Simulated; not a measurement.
# The crystal structure of ScBi

ScBi in the cubic space group F4̄3m, with a = 6.639 Å. This is the relaxed structure, by PBEsol.

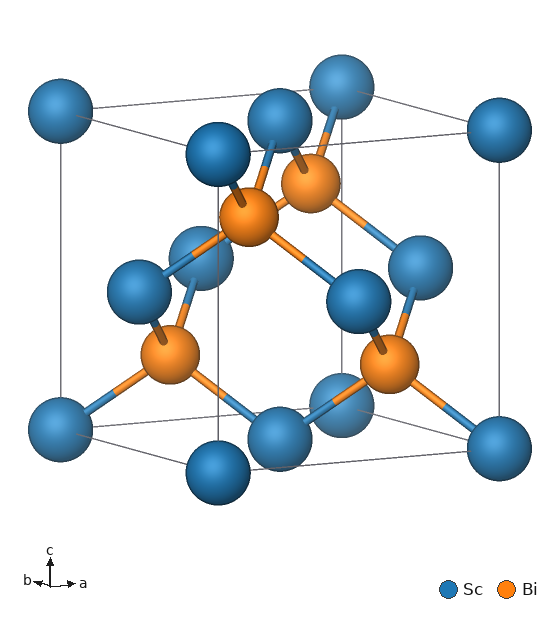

The frame is the conventional cell.

Each Sc has four Bi neighbours, 2.87 Å away, at the corners of a regular tetrahedron. Around each Bi lie four Sc, at the corners of a regular tetrahedron, 2.87 Å away.

With 4 formula units in a cell of 292.7 Å³ the density is 5.76 g/cm³. This arrangement was built for the calculation; it isn't taken from a measured crystal.

The run (cell relaxation, PBEsol, ScBi, 2 atoms, k-mesh 6×6×6, cutoff 1061.2 eV) took 6.5 s on 4 threads of Arm Neoverse V2, shared host.
